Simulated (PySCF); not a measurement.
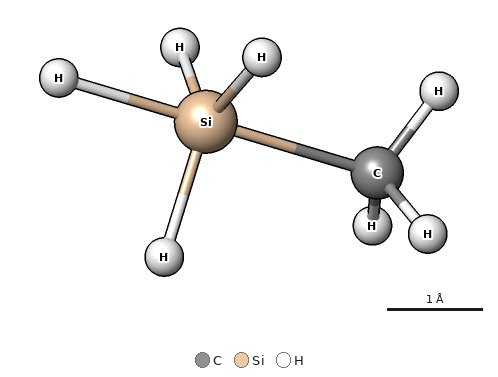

Figure 1. The structure as given in the input (ball-and-stick view, seen at a tilt).

CH7Si (charge −1): geometry relaxation

- system: CH7Si, charge −1, SMILES C[SiH4-]
- method: PBE0-D3(BJ)/def2-TZVP geometry optimisation from the GFN2-xTB point and Hessian, gas phase (PySCF 2.14.0)

The input:
```
{"job": {"xc": "PBE0", "basis": "def2-TZVP", "kind": "refine"}, "charge": -1, "multiplicity": 1}
C      1.147564    -0.236593     0.176349
Si    -0.782772     0.171133    -0.136652
H      1.315608    -1.285631     0.440774
H      1.764745    -0.038713    -0.706013
H      1.574169     0.358528     0.990290
H     -1.138396    -0.223844     1.257899
H     -2.435823     0.521325    -0.406389
H     -0.475217     1.597609    -0.450102
H     -0.862681    -0.835979    -1.235122
```

The first line tells a small driver script what to run in PySCF; the rest is the geometry in Å.

Run on 1 CPU thread, shared host.

Command:
```bash
OMP_NUM_THREADS=1 python <driver script> task.json out
```

The program's output:
```
step      E/eV     max force
  0     -9023.58565   0.5759
  1     -9023.64032   0.5920
  2     -9023.64434   0.3498
  3     -9023.65831   0.0958
  4     -9023.65876   0.0257
  5     -9023.65881   0.0062
```

Trajectory as extended XYZ (Å, eV, eV/Å), 6 frames, from step=0 to step=5:
```
9
Properties=species:S:1:pos:R:3:forces:R:3 step=0 energy=-9023.58565
C     1.1476   -0.2366    0.1763    0.1070  -0.0230   0.0180
Si   -0.7828    0.1711   -0.1367   -0.5570   0.1170  -0.0880
H     1.3156   -1.2856    0.4408   -0.0680  -0.2380   0.0500
H     1.7647   -0.0387   -0.7060    0.0440   0.0710  -0.2380
H     1.5742    0.3585    0.9903   -0.0040   0.1720   0.1840
H    -1.1384   -0.2238    1.2579   -0.1150  -0.1500   0.5210
H    -2.4358    0.5213   -0.4064    0.4700  -0.0990   0.0780
H    -0.4752    1.5976   -0.4501    0.1320   0.5260  -0.1150
H    -0.8627   -0.8360   -1.2351   -0.0100  -0.3760  -0.4090
9
Properties=species:S:1:pos:R:3:forces:R:3 step=1 energy=-9023.64032
C     1.1348   -0.2340    0.1744    0.0590  -0.0140   0.0100
Si   -0.8250    0.1797   -0.1432    0.5720  -0.1210   0.0930
H     1.3043   -1.2865    0.4469   -0.1060  -0.0800   0.0080
H     1.7534   -0.0411   -0.7149   -0.0600   0.0450  -0.1090
H     1.5655    0.3695    0.9875   -0.0800   0.0860   0.0620
H    -1.1508   -0.2379    1.2881   -0.0350  -0.0480   0.1680
H    -2.3389    0.5021   -0.3908   -0.3920   0.0810  -0.0630
H    -0.4701    1.6317   -0.4533    0.0440   0.1690  -0.0370
H    -0.8660   -0.8559   -1.2637   -0.0010  -0.1200  -0.1330
9
Properties=species:S:1:pos:R:3:forces:R:3 step=2 energy=-9023.64434
C     1.1496   -0.2376    0.1773   -0.0290   0.0070  -0.0060
Si   -0.8022    0.1748   -0.1394   -0.1390   0.0320  -0.0280
H     1.2996   -1.2940    0.4601   -0.0490   0.0910  -0.0300
H     1.7535   -0.0491   -0.7273   -0.0830  -0.0060   0.0670
H     1.5674    0.3839    0.9883   -0.0710  -0.0440  -0.0680
H    -1.1496   -0.2513    1.3115    0.0580   0.0580  -0.1990
H    -2.3940    0.5116   -0.3971    0.3380  -0.0720   0.0540
H    -0.4596    1.6553   -0.4531   -0.0400  -0.2090   0.0450
H    -0.8574   -0.8657   -1.2891    0.0150   0.1420   0.1650
9
Properties=species:S:1:pos:R:3:forces:R:3 step=3 energy=-9023.65831
C     1.1360   -0.2346    0.1747    0.0350  -0.0070   0.0050
Si   -0.7951    0.1737   -0.1386   -0.0930   0.0190  -0.0130
H     1.2824   -1.2927    0.4367   -0.0090  -0.0230   0.0070
H     1.7377   -0.0269   -0.7223    0.0020   0.0060  -0.0250
H     1.5433    0.3719    0.9970   -0.0020   0.0190   0.0170
H    -1.1354   -0.2362    1.3039   -0.0030  -0.0060   0.0140
H    -2.3568    0.5032   -0.3920    0.0640  -0.0120   0.0100
H    -0.4531    1.6380   -0.4605    0.0040   0.0140  -0.0020
H    -0.8518   -0.8686   -1.2678    0.0010  -0.0100  -0.0130
9
Properties=species:S:1:pos:R:3:forces:R:3 step=4 energy=-9023.65876
C     1.1364   -0.2345    0.1748    0.0080  -0.0020   0.0010
Si   -0.7985    0.1743   -0.1391    0.0250  -0.0050   0.0030
H     1.2791   -1.2896    0.4535   -0.0040   0.0020  -0.0030
H     1.7342   -0.0423   -0.7291   -0.0050   0.0020   0.0010
H     1.5464    0.3856    0.9865   -0.0050  -0.0010  -0.0010
H    -1.1378   -0.2483    1.3017   -0.0020   0.0000   0.0050
H    -2.3495    0.5025   -0.3906   -0.0160   0.0030  -0.0030
H    -0.4539    1.6419   -0.4501    0.0000   0.0050  -0.0020
H    -0.8492   -0.8617   -1.2765   -0.0020  -0.0030  -0.0020
9
Properties=species:S:1:pos:R:3:forces:R:3 step=5 energy=-9023.65881
C     1.1367   -0.2346    0.1748   -0.0010   0.0000   0.0000
Si   -0.7977    0.1741   -0.1390    0.0060  -0.0010   0.0010
H     1.2798   -1.2923    0.4429   -0.0010  -0.0010   0.0010
H     1.7355   -0.0320   -0.7260   -0.0010   0.0000  -0.0010
H     1.5432    0.3779    0.9937   -0.0010   0.0010   0.0000
H    -1.1364   -0.2413    1.3044    0.0000   0.0000  -0.0010
H    -2.3502    0.5023   -0.3908   -0.0020   0.0010   0.0000
H    -0.4529    1.6406   -0.4571    0.0000  -0.0010   0.0010
H    -0.8508   -0.8670   -1.2720    0.0000   0.0010   0.0000
```

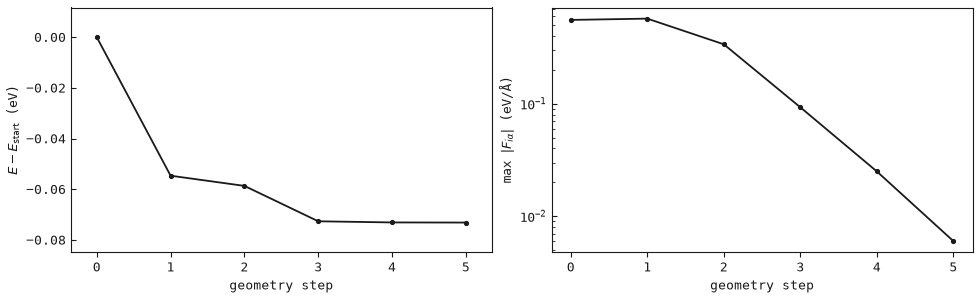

Figure 2. Progress of the relaxation, step by step (steps are counted from 0).

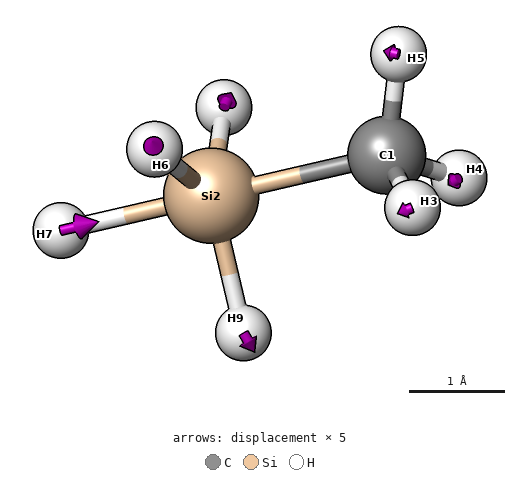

Figure 3. The starting structure with the displacements as pink arrows, magnified 5 times (ball-and-stick view, seen at a tilt). The two geometries are laid on each other by the best rigid fit. Over 5 geometry steps the energy falls by 0.073 eV. Largest force component: 0.56 eV/Å at the start, 0.006 eV/Å at the end. H7 moves most after the best rigid fit: 0.089 Å. By element the largest moves are H 0.089 Å, Si 0.015 Å, C 0.011 Å. Distances before and after: Si2–H7 1.711 → 1.607 Å, Si2–H6 1.492 → 1.540 Å, C1–H3 1.095 → 1.100 Å, C1–Si2 1.998 → 2.002 Å. (Atoms are counted from 1 in the order of the input.)

Key numbers:

| quantity | value |
| --- | --- |
| outcome | converged |
| total energy | −331.613348 hartree |
| wall time | 18 s |
| peak memory | 0.48 GiB |

Hardware: one thread of Intel Xeon Platinum 8488C. The machine was shared with other jobs.
